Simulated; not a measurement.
Run report: TaN, single-point calculation

- system: TaN (6 atoms in the cell)
- method: DFT PBE, scalar-relativistic, plane waves, PAW, spin-polarised

The structure was built on a prototype by a generator; it need not be a known phase. Figures and captions count atoms from 1; the log counts them from 0 in places.

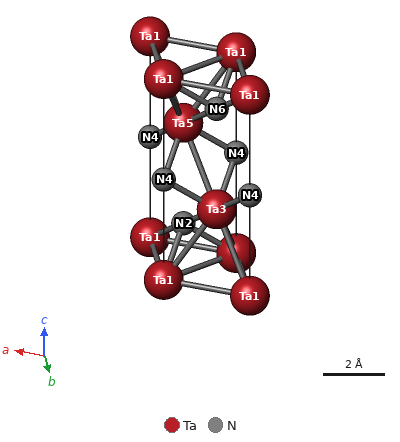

The structure as given in the input (ball-and-stick view of the cell of the calculation, seen at an oblique angle; atoms are numbered from 1 in the order of the input). Near neighbours in the crystal (not all of them lie inside the picture): Ta has 6 N at 2.18 Å and 12 Ta at 3.08 Å; N has 6 Ta at 2.18 Å.

Results in brief:

```csv
quantity,value
outcome,converged
space group (tolerance 0.01 Å),Fm-3m (225)
electrons treated,54
free energy,−30953.6026 eV
Fermi energy,22.283 eV
gap on the k-point mesh,none (metallic)
net moment of the cell,0.00 μB
integrated absolute moment,0.00 μB
pressure,14.63 GPa
largest force (length of the vector),under 0.001 eV/Å
hardware,"1 thread of Arm Neoverse N1, 16 GiB of memory available, shared host"
wall time,21 s
peak memory,0.37 GiB
```

Notes:

Warnings of the run: some starting moments were not kept. Spin–orbit coupling is left out, which matters for Ta. The cell is under a pressure of 14.6 GPa at this level, so it is not at its equilibrium volume.

Input file:
```yaml
crystal:
  lattice:
    - [3.081571, 0.0, 0.0]
    - [-1.540786, 2.668719, 0.0]
    - [0.0, 0.0, 7.548277]
  atoms:
    - { symbol: Ta, position: [0.0, 0.0, 0.0], spin: 1.0 }
    - { symbol: "N", position: [0.66666667, 0.33333333, 0.16666667] }
    - { symbol: Ta, position: [0.33333333, 0.66666667, 0.33333333], spin: 1.0 }
    - { symbol: "N", position: [0.0, 0.0, 0.5] }
    - { symbol: Ta, position: [0.66666667, 0.33333333, 0.66666667], spin: 1.0 }
    - { symbol: "N", position: [0.33333333, 0.66666667, 0.83333333] }
basis:
  ecutwfc: 420
kpoints:
  mp_grid: { grid: [6, 6, 4] }
hamiltonian:
  xc: pbe
scf:
  occupations: { method: gaussian, width: 0.1 }
  lower_state_search: "off"
output:
  forces: true
  stress: true
  eigenvalues: true
  populations: true
magnetization:
  spin_polarized: true
```

Launch command:
```bash
dft run input.yaml --threads 1 --pin off --max-ram 2560MiB --backend cpu --events-out ev --progress --plain --runs-dir out
```

What the program printed:
```
Engine: dft, aarch64-unknown-linux-gnu
Pseudopotentials: kind: paw
Pseudopotential: Ta, paw, valence charge 13, recommended cutoff 420 eV (normal), Ta.paw
Pseudopotential: N, paw, valence charge 5, recommended cutoff 420 eV (normal), N.paw
Functional definition: PBE
  parameter kappa = 0.804
  parameter beta = 0.06672455060314922
  exchange = pbe_x(kappa = kappa, mu = beta*pi^2/3)
  correlation = pbe_c(beta = beta)
Crystal: 6 atoms, lattice volume = 62.076 Å³
Basis set: ecut = 420 eV, 1213 PW (Γ), exchange–correlation on 48×48×108 points (8 copies of the dense FFT grid, shifted against one another)
Bands: 35, of which v1, the nominal top of the filled ones, is band 27 counted from 1 (26 counted from 0)
Symmetry: 36 space group operations
Space group: Fm-3m (ITA 225), of the structure as read, at distance tolerance 4.0e-5 Å
Magnetic group: BNS 225.116 (UNI 1618), of the structure as read, at distance tolerance 4.0e-5 Å
k-points: 24 of 144
Non-local potential: Ta, projectors of the file, l = 0: 3, l = 1: 2, l = 2: 2, l = 3: 1
Non-local potential: N, projectors of the file, l = 0: 2, l = 1: 2, l = 2: 1
PAW form: soft (Blöchl's): semilocal exchange-correlation on the pseudo side does not see the compensation charge
PAW one-centre angular grid: Ta, 590 points (default); XC on 64 Gauss nodes
PAW one-centre angular grid: N, 110 points (default); XC on 64 Gauss nodes
Initial density: superposition of atomic densities (chi_scale 0.1, normalization cell, long waves kept (reshape's long-wave potential 0.00 eV rms))
Starting moments: Σ|m| = 3 μB on 3 of 6 sites
Initial wavefunctions: pseudopotential atomic-orbital guess
Functional: x = pbe(κ = 0.804, μ = 0.2195149727645171), c = pbe(β = 0.06672455060314922)
SCF iter   1: F=—  HF=-30953.641994 eV  |F-HF|=—  |Δ(HF+E_count)|=         —  Δρ=5.18e-2 (↑5.18e-2 ↓4.72e-2)  dr2=2.24e0  dr2_m=9.14e-1  M=0.426 μB ∫|m|=0.499 μB  β_m=0.30  ethr=3.10e-3  ⟨swp⟩=5.5  Hψ=6591  notcnv=0  defer=2
preconditioner: auto → Kerker (q_TF=auto, 2.666 Å⁻¹)  [metal: Δε(μ)=0.029 eV  Ē_g=10.743 eV  σ=0.100 eV  W_gap=0.16  n_scr=24 (ndim 8)  ℏωp=25.8 eV  f_vac=0.000  D(μ)=2.37/eV (n_scr^D=24)]
spin=Collinear: Kerker preconditioning applied to the charge; magnetization (m = ρ↑ − ρ↓) channel mixes plain (no charge-response kernel on spin).
SCF iter   2: F=—  HF=-30953.463147 eV  |F-HF|=—  |Δ(HF+E_count)|=   1.79e-1  Δρ=3.47e-2 (↑3.47e-2 ↓3.36e-2)  dr2=6.49e-1  dr2_m=4.85e-1  M=0.301 μB ∫|m|=0.374 μB  β_m=0.30  ethr=3.10e-3  ⟨swp⟩=2.1  Hψ=2263  notcnv=0  defer=70
SCF iter   3: F=—  HF=-30953.483689 eV  |F-HF|=—  |Δ(HF+E_count)|=   2.05e-2  Δρ=2.45e-2 (↑2.21e-2 ↓2.45e-2)  dr2=8.12e-2  dr2_m=2.56e-1  M=0.208 μB ∫|m|=0.287 μB  β_m=0.30  ethr=1.20e-3  ⟨swp⟩=2.4  Hψ=2610  notcnv=0  defer=90
SCF iter   4: F=—  HF=-30953.541215 eV  |F-HF|=—  |Δ(HF+E_count)|=   5.75e-2  Δρ=1.58e-2 (↑1.52e-2 ↓1.58e-2)  dr2=1.38e-3  dr2_m=1.36e-1  M=0.144 μB ∫|m|=0.215 μB  β_m=0.30  ethr=1.50e-4  ⟨swp⟩=1.4  Hψ=2030  notcnv=0  defer=89
SCF iter   5: F=—  HF=-30953.568521 eV  |F-HF|=—  |Δ(HF+E_count)|=   2.73e-2  Δρ=1.14e-2 (↑1.13e-2 ↓1.14e-2)  dr2=5.06e-4  dr2_m=7.25e-2  M=0.103 μB ∫|m|=0.162 μB  β_m=0.30  ethr=2.56e-6  ⟨swp⟩=2.2  Hψ=2750  notcnv=0  defer=90
SCF iter   6: F=—  HF=-30953.583997 eV  |F-HF|=—  |Δ(HF+E_count)|=   1.55e-2  Δρ=8.23e-3 (↑8.23e-3 ↓8.21e-3)  dr2=4.59e-5  dr2_m=3.84e-2  M=0.076 μB ∫|m|=0.125 μB  β_m=0.30  ethr=9.36e-7  ⟨swp⟩=2.0  Hψ=2821  notcnv=0  defer=90
SCF iter   7: F=—  HF=-30953.592255 eV  |F-HF|=—  |Δ(HF+E_count)|=   8.26e-3  Δρ=6.02e-3 (↑6.02e-3 ↓5.95e-3)  dr2=9.98e-6  dr2_m=2.04e-2  M=0.056 μB ∫|m|=0.096 μB  β_m=0.30  ethr=8.49e-8  ⟨swp⟩=3.2  Hψ=3307  notcnv=0  defer=90
Mixer restart at iter 7: flushing history
spin-set hold released at iteration 7 (site moments contracting): the magnetisation degrees of freedom join the quasi-Newton model from the next iteration; the mixer history was flushed
SCF iter   8: F=—  HF=-30953.596801 eV  |F-HF|=—  |Δ(HF+E_count)|=   4.55e-3  Δρ=4.39e-3 (↑4.39e-3 ↓4.35e-3)  dr2=5.58e-6  dr2_m=1.09e-2  M=0.042 μB ∫|m|=0.075 μB  β_m=0.65  ethr=1.85e-8  ⟨swp⟩=3.0  Hψ=3349  notcnv=0  defer=90
SCF iter   9: F=—  HF=-30953.602497 eV  |F-HF|=—  |Δ(HF+E_count)|=   5.70e-3  Δρ=2.86e-4 (↑2.86e-4 ↓2.68e-4)  dr2=3.94e-7  dr2_m=4.36e-5  M=0.003 μB ∫|m|=0.010 μB  β_m=0.82  ethr=1.03e-8  ⟨swp⟩=4.2  Hψ=4158  notcnv=0  defer=90
SCF iter  10: F=—  HF=-30953.602555 eV  |F-HF|=—  |Δ(HF+E_count)|=   5.82e-5  Δρ=1.09e-4 (↑9.66e-5 ↓1.09e-4)  dr2=1.43e-7  dr2_m=5.99e-6  M=0.001 μB ∫|m|=0.004 μB  β_m=0.91  ethr=7.29e-10  ⟨swp⟩=3.0  Hψ=3657  notcnv=0  defer=90
SCF iter  11: F=—  HF=-30953.602562 eV  |F-HF|=—  |Δ(HF+E_count)|=   7.04e-6  Δρ=1.58e-5 (↑1.58e-5 ↓7.24e-6)  dr2=2.48e-7  dr2_m=2.46e-8  M=-0.000 μB ∫|m|=0.000 μB  β_m=0.84  ethr=1.85e-10  ⟨swp⟩=10.1  Hψ=8101  notcnv=0
iter 12 did not close the SCF: its close was put off for a magnetic moment that had not settled (scf_convergence_deferred on its scf_iter line)
SCF iter  12: F=-30953.602562 eV  HF=-30953.602562 eV  |F-HF|=6.48e-10  |Δ(HF+E_count)|=   4.45e-8  Δρ=4.50e-6 (↑2.87e-6 ↓4.50e-6)  dr2=6.62e-9  dr2_m=6.28e-9  M=-0.000 μB ∫|m|=0.000 μB  β_m=0.92  ethr=1.85e-10  ⟨swp⟩=2.3  Hψ=5458  notcnv=0
iter 13 did not close the SCF: its close was put off for a magnetic moment that had not settled (scf_convergence_deferred on its scf_iter line)
SCF iter  13: F=-30953.602562 eV  HF=-30953.602562 eV  |F-HF|=6.55e-11  |Δ(HF+E_count)|=   6.03e-9  Δρ=6.26e-7 (↑4.39e-7 ↓6.26e-7)  dr2=9.59e-11  dr2_m=1.38e-10  M=-0.000 μB ∫|m|=0.000 μB  β_m=0.96  ethr=1.23e-11  ⟨swp⟩=1.3  Hψ=4647  notcnv=0
SCF iter  14: F=-30953.602562 eV  HF=-30953.602562 eV  |F-HF|=1.82e-11  |Δ(HF+E_count)|=  1.60e-10  Δρ=4.39e-8 (↑3.29e-8 ↓4.39e-8)  dr2=4.06e-13  dr2_m=6.92e-13  M=-0.000 μB ∫|m|=0.000 μB  ethr=1.00e-12  ⟨swp⟩=1.0  Hψ=4207  notcnv=0
WARN: the starting moments were not kept: the SCF closed with an absolute magnetisation of 8.8e-7 μB, where they sum to 3 μB in size (3 sites). That is at most 0.1 of that sum. Measured as dr2_m measures the in/out step, that magnetisation stands 6.5e-14 eV from none, at or under the dr2_threshold of 1.0e-7 eV: it is no larger than a step whose dr2_m would equal this threshold. The system may hold no moment; this SCF shows only that its start led to no more than that. To try another start: raise the starting moments (crystal.atoms[].spin, magnetization.per_species, magnetization.initial_magnetization, or on a non-collinear deck that types none of these the spinor_matrix: blocks that start its atoms; where the total moment is fixed, keep their sum and leave initial_magnetization as it is; typed ones take the place of any that the run laid by itself, positive ones on a crystal's lanthanoids without a Hubbard term where scf.initial_density.shell_occupations: [] is typed) or, if the notice of its spin-set hold's release reads "site moments contracting" or "site moments show no strong build", lengthen the hold (scf.mixing.spin_hold: { on: { confirm: 4 } }). Each may lead to a state that holds a moment. A second SCF, from the converged charge density, with the starting moments and any scf.initial_density.shell_occupations laid on it anew, would have followed, and was not run: the deck does not ask for one (magnetization.retry_lost_moments is false, the default). To let it run, set magnetization.retry_lost_moments: true and run the deck again, where that key's refused combinations let it; where memory then withholds it, that run's warning says so.
SCF 1 converged in 14 iterations: F = -30953.602562 eV  dr2 = 4.06e-13
  greatest PAW one-centre occupation: 0.999 electrons in one spin orbital (limit 2), on the Ta atom at site 4 (counted from 0), in its partial waves of l = 0
```

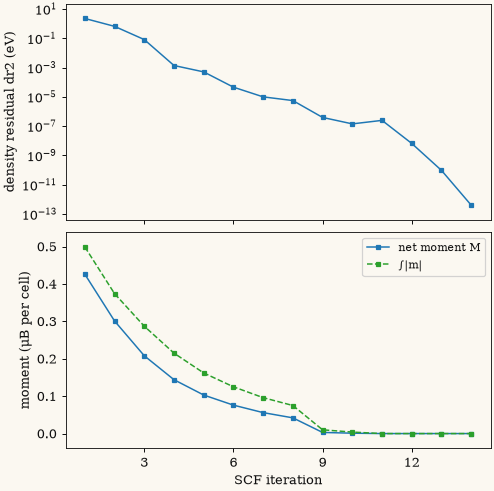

Convergence of the self-consistent field: density residual dr2 and magnetic moment against the SCF iteration. The residual falls almost steadily, with no more than small rises. The net moment goes from 0.4 to 0.0 μB per cell, and ∫|m| falls to zero.

```
SCF converged after 14 iterations
Magnetization: -0.0000 μB (27.0000 up, 27.0000 down)
Absolute magnetization: 0.0000 μB (∫|ρ↑−ρ↓|, with the PAW one-centre terms)
Spin contamination: 0.0000 ħ² per cell (⟨S²⟩ above its minimum at these occupations)
Per-site moments (μB) at R_I (Å): [(-5.83768556469173e-8, 0.8988374406960633), (-3.858601318835663e-8, 0.8988374406960633), (-5.837685564131159e-8, 0.8988374406960633), (-3.858601314790792e-8, 0.8988374406960633), (-5.8376855586001187e-8, 0.8988374406960633), (-3.858601317512701e-8, 0.8988374406960633)]
Free energy (F): -30953.602562 eV
Harris-Foulkes:  -30953.602562 eV  (|F-HF|=1.82e-11)
Internal energy: -30953.595277 eV  (E = F + TS)
E sigma→0 (E₀):  -30953.598920 eV
Entropy (-TS):   -0.007285 eV (-1.214 meV/atom)
Fermi energy:    22.282766 eV
--- Per-component energies (eV) ---
  E_band       = -100.950099
  E_kinetic    = 1510.691476
  E_local      = -1694.007918  (includes V_loc(G=0)·N_el)
  E_nonlocal   = 181.283524
  E_hartree    = 575.783776
  E_xc         = -842.632245
  E_vxc        = -850.944470  (∫ρ·V_xc dr)
  E_paw        = -25574.152646  (= ΣΔE_a)
  E_vpaw       = -399.540995  (= ΣTr[D̂ρ^β])
  E_aug_tail   = 0.000736  (compensation charges beyond the density's cutoff)
  E_ewald      = -5110.561980
  E_smearing   = -0.007285  (= −TS)
  E_closure    = 0.000000  (closes the sum)
  Σ components = -30953.602562   (vs F -30953.602562, Δ=0.00e0)
--- Forces (eV/Å), atoms counted from 1 ---
  atom   1  Ta     0.00000000     0.00000000     0.00000000
  atom   2  N     -0.00000000     0.00000000     0.00000000
  atom   3  Ta     0.00000000     0.00000000     0.00000000
  atom   4  N      0.00000000     0.00000000     0.00000000
  atom   5  Ta     0.00000000    -0.00000000    -0.00000000
  atom   6  N      0.00000000     0.00000000     0.00000000
  max |Σ_I F_I| component: 3.51e-27 eV/Å
--- Stress (GPa, compression-positive) ---
       14.102484       0.000000      -0.000000
        0.000000      14.102484      -0.000000
       -0.000000      -0.000000      15.670110
  P = ⅓ Tr σ = 14.6250 GPa (146.250 kbar)
--- Band table (eV; the first three rows and the last of 48) ---
  k-point 0 ↑: bands = ["-47.0788", "-47.0304", "-47.0304", "-14.0501", "-14.0501", "-13.3830", "-13.3830", "-13.3830", "-13.3830", "-13.3245", "-13.3159", "-13.3159", "3.2874", "5.4707", "5.4707", "13.1720", "13.1720", "15.1733", "15.1733", "15.1733", "15.1733", "18.4525", "18.4525", "18.4532", "20.1731", "20.1763", "20.1763", "22.4195", "22.4195", "22.4375", "22.4375", "22.9988", "22.9988", "22.9988", "22.9988"]
  k-point 1 ↑: bands = ["-47.0745", "-47.0466", "-47.0185", "-14.2140", "-13.8185", "-13.3991", "-13.3991", "-13.3933", "-13.3609", "-13.3609", "-13.3220", "-13.3220", "3.4627", "4.6693", "6.1615", "12.1562", "14.5460", "14.7220", "14.7220", "15.9008", "15.9008", "17.6128", "17.8771", "17.8771", "20.4472", "20.4472", "20.5289", "21.5632", "21.9520", "21.9520", "23.1243", "23.1243", "23.5639", "23.9409", "23.9409"]
  k-point 2 ↑: bands = ["-47.0627", "-47.0627", "-47.0142", "-14.2729", "-13.5770", "-13.5770", "-13.4050", "-13.4050", "-13.3385", "-13.3385", "-13.3385", "-13.3385", "3.9542", "3.9542", "6.4543", "11.7589", "14.5693", "14.5693", "16.0983", "16.0983", "16.8513", "16.8513", "16.8513", "16.8513", "20.9905", "20.9905", "21.0647", "21.0647", "21.0647", "21.0647", "24.3451", "24.3451", "24.4265", "24.6421", "24.6421"]
  k-point 23 ↓: bands = ["-46.9982", "-46.9982", "-46.9982", "-14.0235", "-14.0235", "-14.0235", "-13.7637", "-13.7637", "-13.7637", "-13.5561", "-13.5561", "-13.5561", "5.5139", "5.5139", "5.5139", "13.7358", "13.7358", "13.7358", "15.3059", "15.3059", "15.3059", "15.4279", "15.4279", "15.4279", "22.2739", "22.2739", "22.2739", "22.5034", "22.5034", "22.5034", "25.5316", "25.5316", "25.5316", "27.2605", "27.2605"]
--- Löwdin populations: 6 sites ---
  site symbol       q [e]    m [muB]
     0     Ta     12.2170    -0.0000
     1      N      5.7068    -0.0000
     2     Ta     12.2170    -0.0000
     3      N      5.7068    -0.0000
     4     Ta     12.2170    -0.0000
     5      N      5.7068    -0.0000
  spilling = 0.004233 (of n_electrons = 54.000000)
```

File populations.tsv:
```
# site	symbol	l	j	q_up	q_dn
# orbitals = lowdin
# n_electrons = 54.000000
# spilling = 0.004233
0	Ta	0_5S	-	0.974999	0.974999
0	Ta	0_6S	-	0.235593	0.235593
0	Ta	1_5P	-	2.992454	2.992454
0	Ta	2_5D	-	1.905450	1.905450
1	N	0_2S	-	0.726841	0.726841
1	N	1_2P	-	2.126568	2.126568
2	Ta	0_5S	-	0.974999	0.974999
2	Ta	0_6S	-	0.235593	0.235593
2	Ta	1_5P	-	2.992454	2.992454
2	Ta	2_5D	-	1.905450	1.905450
3	N	0_2S	-	0.726841	0.726841
3	N	1_2P	-	2.126568	2.126568
4	Ta	0_5S	-	0.974999	0.974999
4	Ta	0_6S	-	0.235593	0.235593
4	Ta	1_5P	-	2.992454	2.992454
4	Ta	2_5D	-	1.905450	1.905450
5	N	0_2S	-	0.726841	0.726841
5	N	1_2P	-	2.126568	2.126568
```
